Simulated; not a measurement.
**InH₄− (triplet): inputs that go wrong at a displaced geometry (v2)**

2 inputs are run for InH₄− (triplet) as typed; the log has to tell whether the result can be used and what must change.

Method: the settings change from run to run; program: unnamed code, Gaussian basis.

23 further runs of the same task are left out: 2 for a known fault of the program, 1 that didn't finish, 20 set aside as unsound or not needed. Runs told in other sessions of the task aren't counted.

**1. What is computed**

The geometry is a PBE0/def2-TZVPD stationary point (not a proven minimum) with its atoms shifted at random (size 0.100 Å). No spin-orbit coupling is included. Elements past krypton take def2 core potentials.

5 atoms, charge -1, spin multiplicity 3.

Atoms are counted from 1 here; the program's logs count them from 0.

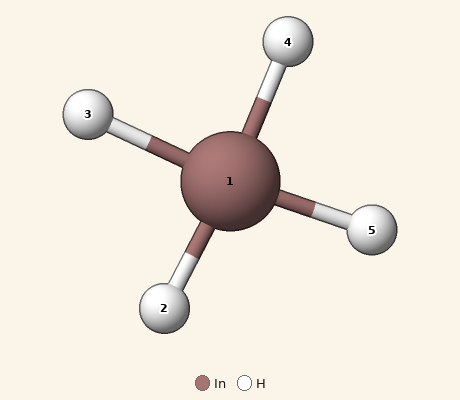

The geometry (indium brown, hydrogen white); atoms are numbered from 1 in the order of the file.

**2. Try 1**

in.yaml

```yaml
crystal:
  periodic: [false, false, false]
  atoms:
    - {symbol: In, position_ang: [0.003108, 0.001641, 0.000378]}
    - {symbol: H, position_ang: [1.101334, 0.010014, 1.275072]}
    - {symbol: H, position_ang: [-1.348246, -0.022409, 1.266892]}
    - {symbol: H, position_ang: [-1.265137, -0.077679, -1.241094]}
    - {symbol: H, position_ang: [1.158004, -0.096812, -1.343977]}
basis:
  gaussian: {orbitals: def2-SVPD}
total_charge: -1
magnetization: {spin_polarized: false, initial_magnetization: 2}
correlation: {method: ccsd, electrons: outside_noble_gas}
scf: {lower_state_search: full}
scf: {max_iter: 3}
```

Launch:

```
$ dft run in.yaml --threads 1 --pin off --events-out ev --progress --plain --max-ram 2393MiB
```

Output:

```text
Error: YAML parse error: error: line 15 column 1: duplicate mapping key: scf, set DuplicateKeyPolicy in Options if acceptable
  --> <input>:15:1
   |
13 | correlation: {method: ccsd, electrons: outside_noble_gas}
14 | scf: {lower_state_search: full}
15 | scf: {max_iter: 3}
   | ^ duplicate mapping key: scf, set DuplicateKeyPolicy in Options if acceptable
```

Run time: 0.03 s. Hardware: 1 thread of Arm Neoverse V2, shared host.

What is wrong: The program refused the input before any cycle. It says: «line 15 column 1: duplicate mapping key: scf, set DuplicateKeyPolicy in Options if acceptable» The same key is given twice at one level. What to do: keep one of the two, with both settings in it.

**3. Try 2**

in.yaml

```yaml
crystal:
  periodic: [false, false, false]
  atoms:
    - {symbol: In, position_ang: [0.003108, 0.001641, 0.000378]}
    - {symbol: H, position_ang: [1.101334, 0.010014, 1.275072]}
    - {symbol: H, position_ang: [-1.348246, -0.022409, 1.266892]}
    - {symbol: H, position_ang: [-1.265137, -0.077679, -1.241094]}
    - {symbol: H, position_ang: [1.158004, -0.096812, -1.343977]}
basis:
  gaussian: {orbitals: def2-mTZVP, fitting: {mean_field: def2-universal-jkfit}}
total_charge: -1
magnetization: {spin_polarized: false, initial_magnetization: 2}
correlation: {method: caspt2, electrons: all}
```

Launched as before.

Output:

```text
Error: YAML parse error: error: line 13 column 23: unknown variant `caspt2`, expected one of mp2, rpa, ccsd, ccsd_t, bccd, bccd_t, ccsdt, ccsdt_q, ccsdt_q_b, ccsdtq, fci, sc_nevpt2, fic_nevpt4_sd, fic_mrcisd_q, fic_mrcisd_q_relaxed
  --> <input>:13:23
   |
11 | total_charge: -1
12 | magnetization: {spin_polarized: false, initial_magnetization: 2}
13 | correlation: {method: caspt2, electrons: all}
   |                       ^ unknown variant `caspt2`, expected one of mp2, rpa, ccsd, ccsd_t, bccd, bccd_t, ccsdt, ccsdt_q, ccsdt_q_b, ccsdtq, fci, sc_nevpt2, fic_nevpt4_sd, fic_mrcisd_q, fic_mrcisd_q_relaxed
```

Wall time 0.03 s (1 thread of Arm Neoverse V2, shared host).

Diagnosis: The run was refused. The method's name isn't one that the program knows. Cure: name one from the list in the message.

**4. How the runs ended**

| try | level | ended | cause | time |
| --- | --- | --- | --- | --- |
| 1 | CCSD on ROHF/def2-SVPD | refused | the same key is given twice at one level | 0.03 s |
| 2 | 'caspt2'/def2-mTZVP | refused | the method's name isn't one that the program knows | 0.03 s |

2 refused.
